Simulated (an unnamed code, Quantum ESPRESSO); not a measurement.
# GaN, zinc blende or diamond type, strained in the (001) plane: the peak of the slowest decay at Γ at a withheld member of a series

Method. Quantum ESPRESSO 7.5, PBE, GBRV ultrasoft. The cubic cell is relaxed first; each member is held at its strain in the plane while the axis along [001] relaxes. pwcond (ikind = 0) gives the complex bands along [001] at three points across. Fixed occupations. The series steps biaxial strain in the plane.

```
biaxial strain in the plane  peak of the slowest decay at Γ (1/Å)
                       -4 %                                0.1540
                       -3 %                                0.1470
                       -2 %                                0.1380
                       -1 %                                0.1300
                        2 %                                0.1050
                        3 %                                0.0980
                        4 %                                0.0900
```

One more run was made and is withheld. What is the peak of the slowest decay at Γ at 0 %?

**Worked estimate.** The rows at -1 % and 2 % give a slope of (0.1050 − (0.1300))/(2 − (−1)) = −0.008333, so a straight line gives 0.1217 1/Å. A parabola through these and the row at -2 % gives 0.1218 1/Å.

**The withheld run.** 0.1220 1/Å. The line misses by −0.0003 and the parabola by −0.0002 1/Å. Both misses are under 5 % of the step from the nearer row.

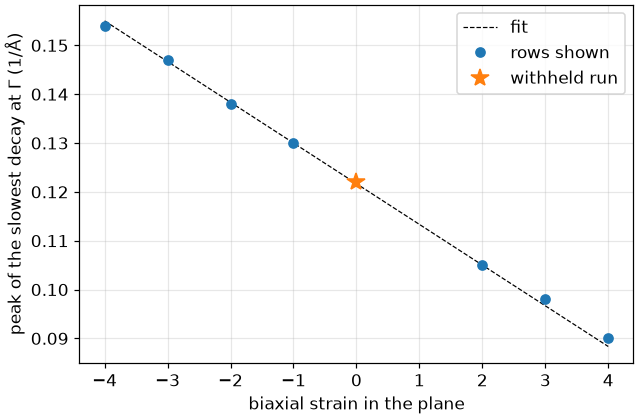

The rows shown, the fit and the withheld run.

**Limits.** Atoms keep their symmetric sites, so polar or tilted distortions are left out; semilocal gaps and decay constants are too small; no spin-orbit coupling; three points across. Members without a usable value, or on the other side of zero field or charge, are not listed.

Wall times in the study that this comes from, which may hold more runs than are used here (PBE, GaN, 4 atoms), all on 4 MPI ranks of Intel Xeon at 2.70GHz, shared host:

| program | run | k-mesh | cutoff | runs | wall time |
| --- | --- | --- | --- | --- | --- |
| Quantum ESPRESSO's pw.x | cell relaxation | 8×8×6 | 50 Ry | 8 | 50 s to 1.9 min each |
| Quantum ESPRESSO's pw.x | SCF | 8×8×6 | 40 Ry | 9 | 14 to 19 s each |
| Quantum ESPRESSO's pwcond.x | complex bands | – | – | 9 | 1.8 to 2.9 min each |

Each time is that of one step. Some steps read the files of earlier runs, which need not all be listed here.

[Logs are printed without paths, hosts, clocks, repeated set-up lines and the standing remarks that a program may print on its own settings, such as how far it seeks lower states.]
